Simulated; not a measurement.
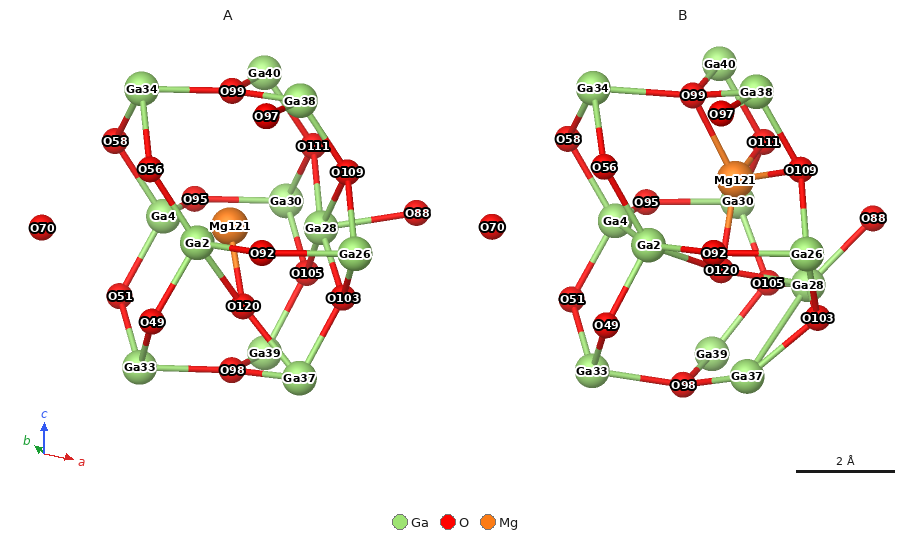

Two geometries of a defect cell of composition Ga$_{48}$O$_{72}$Mg, drawn at one scale. One is the start of a relaxation, the other its converged end. The picture is a ball-and-stick view of the atoms within 4.2 Å of the atom that moves most (axes of the cell of the calculation (origin shifted)), seen slightly off an axis.

All numbers below come from DFT, PBEsol, PAW, plane waves. Set-up: plane-wave cutoff 420 eV; k-point mesh 1 × 1 × 1; mesh shifted by (0.25, 0.25, 0.25); no spin polarisation; atoms relaxed in a fixed cell; force threshold 0.03 eV/Å; at most 80 steps.

Q: Which geometry has the lower energy?

A: Structure B is the relaxed one. The largest move is that of Mg121, 1.41 Å along [1 0 1]. Largest moves by element: Mg 1.41 Å, Ga 1.36 Å, O 1.22 Å. The cell stays as it was. Among the contacts that change: Ga28–O111 2.078 → 3.225 Å, Ga28–O109 2.118 → 3.151 Å, O111–Mg121 2.934 → 1.941 Å, O109–Mg121 2.898 → 1.962 Å. New bonds form, among them: Ga28–O120 (2.58 → 1.92 Å), O109–Mg121 (2.90 → 1.96 Å), O111–Mg121 (2.93 → 1.94 Å), O99–Mg121 (2.81 → 2.00 Å). Bonds break, among them: Ga28–O109 (2.12 → 3.15 Å), Ga28–O111 (2.08 → 3.23 Å). Among the angles between lasting bonds that change: O103–Ga28–O105 104.0° → 152.8°, O49–Ga2–O120 67.5° → 98.9°, Ga28–O103–Ga37 120.0° → 89.8°. The energy falls by 16.872 eV per cell of the calculation in 14 geometry steps. The largest force component goes from 10 to 0.025 eV/Å.

Run time: the PBEsol relaxation behind this (121 atoms in its input) took 22 s of wall time on one NVIDIA GB200 GPU, with 8 threads of Arm Neoverse V2. Launch command: `dft run in.yaml --threads 8 --pin off --max-ram 118750MiB --runs-dir r --events-out ev --progress --plain --backend cuda --devices 0, --max-vram 170GiB`. The host was shared, so the time is rough. The program was a development build.
